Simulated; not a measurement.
C14H14Ru (triplet)

Input

```
crystal:
  periodic: [false, false, false]
  atoms:
    - {symbol: Ru, position_ang: [0.200383, 0.061940, 0.000266]}
    - {symbol: C, position_ang: [0.598823, -1.265992, 2.061311]}
    - {symbol: C, position_ang: [1.052207, -2.629127, 2.159627]}
    - {symbol: C, position_ang: [0.276324, -3.731834, 2.214047]}
    - {symbol: C, position_ang: [1.437198, -0.115061, 1.914902]}
    - {symbol: C, position_ang: [0.630706, 1.069301, 1.911548]}
    - {symbol: C, position_ang: [-0.731402, 0.652369, 1.895334]}
    - {symbol: C, position_ang: [-0.739810, -0.781041, 1.881665]}
    - {symbol: H, position_ang: [2.140551, -2.754753, 2.199749]}
    - {symbol: H, position_ang: [0.719195, -4.726491, 2.298776]}
    - {symbol: H, position_ang: [-0.815496, -3.673729, 2.185761]}
    - {symbol: H, position_ang: [2.527033, -0.130355, 1.945099]}
    - {symbol: H, position_ang: [1.000024, 2.092904, 1.947486]}
    - {symbol: H, position_ang: [-1.611292, 1.294273, 1.918137]}
    - {symbol: H, position_ang: [-1.638944, -1.395971, 1.884899]}
    - {symbol: C, position_ang: [-0.216387, 1.383283, -2.061462]}
    - {symbol: C, position_ang: [-0.605586, 2.766056, -2.160676]}
    - {symbol: C, position_ang: [-1.866447, 3.243765, -2.214791]}
    - {symbol: C, position_ang: [1.123343, 0.900705, -1.915918]}
    - {symbol: C, position_ang: [1.119809, -0.532168, -1.911481]}
    - {symbol: C, position_ang: [-0.241722, -0.950849, -1.893685]}
    - {symbol: C, position_ang: [-1.052576, 0.231206, -1.880185]}
    - {symbol: H, position_ang: [0.224987, 3.480438, -2.201823]}
    - {symbol: H, position_ang: [-2.057727, 4.315566, -2.300238]}
    - {symbol: H, position_ang: [-2.737747, 2.583291, -2.185507]}
    - {symbol: H, position_ang: [2.017049, 1.524543, -1.947529]}
    - {symbol: H, position_ang: [1.999587, -1.172584, -1.947622]}
    - {symbol: H, position_ang: [-0.610213, -1.975796, -1.915224]}
    - {symbol: H, position_ang: [-2.141870, 0.236081, -1.882497]}
basis:
  gaussian: {orbitals: def2-SVP, initial_orbitals: start.molden}
magnetization: {spin_polarized: true, initial_magnetization: 2}
hamiltonian: {xc: pbe0, dispersion: d4}
scf: {omitted_lower_state_checks: [starts]}
output: {orbitals: {seedname: orbitals}}
```

Launched as:

```sh
dft run in.yaml --threads 4 --pin off --events-out ev --progress --plain --max-ram 6963MiB
```

Geometry: PBE0-D4/def2-SVP; ⟨S²⟩ = 2.06, above the pure value of 2.00; core potentials replace the inner electrons of Ru.

All numbers below come from UKS PBE0-D4/def2-SVP.

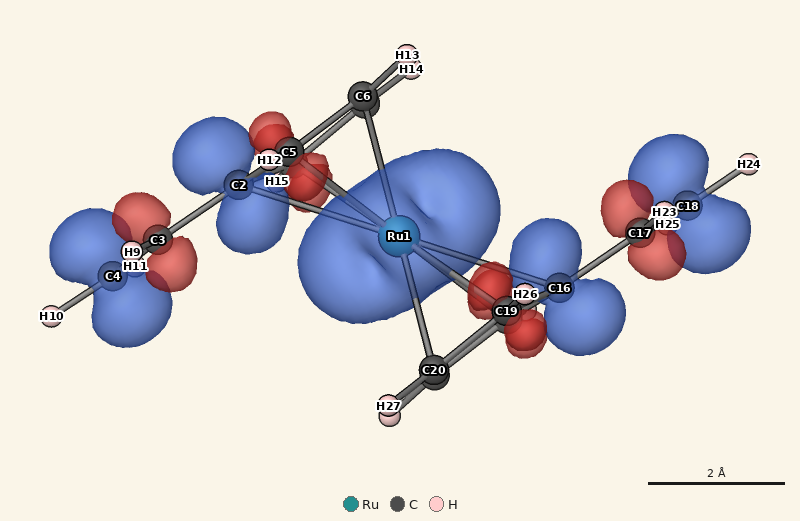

Figure 1. Isosurfaces of the spin density (α minus β) at +0.03 (blue) and −0.03 e/Å³ (red), seen at a tilt.

Where is the unpaired spin?

The unpaired spin (2 electrons) lies mostly on Ru1 (about 1.4), C4 (about 0.2), C18 (about 0.2), C2 (about 0.2) and C16 (about 0.2), in electrons by Hirshfeld's partition.

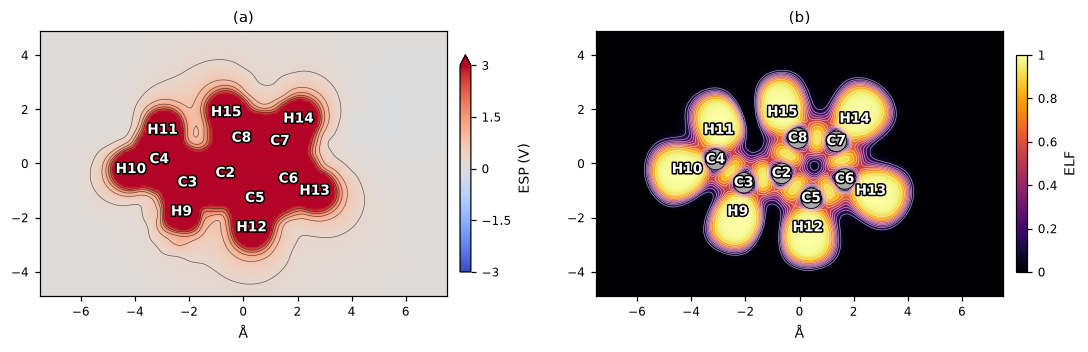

Figure 2. (a) electrostatic potential; (b) ELF on the plane of atoms C4, C3 and H9. Grey discs cover the atomic cores in the ELF map.

Describe what can be read from this map.

- Atoms in the plane: C and H.
- C–C (1.35 Å): the ELF peaks at about 0.95 between the atoms (a covalent bond).
- C–H (1.10 Å): the ELF climbs to about 1 towards the hydrogen, as it does in any bond to H (a covalent bond by its length).
- C–C (1.44 Å): the ELF peaks at about 0.95 between the atoms (localised, covalent bonding).
- The potential has no marked negative region in this plane.

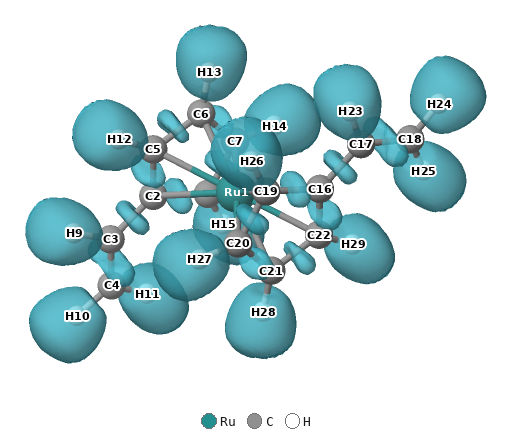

Figure 3. Isosurface of the ELF at 0.85 (cyan), seen at a tilt. Core shells and regions of very low density are left out.

What do the ELF domains correspond to?

The ELF exceeds this value in 14 regions between bonded C–C atoms (shared pairs) and 14 regions around hydrogen nuclei.


 C–Ru (2.19 Å): the ELF peaks at about 0.65 in the valence shell of C, 0.7 Å from its nucleus, and is about 0.20 at the midpoint.

Cost: a run of the PBE0-D4/def2-SVP single point behind this (29 atoms in its input) took 36 s (wall time) on 4 threads of Arm Neoverse V2. The host was shared with other jobs. The program was a development build.
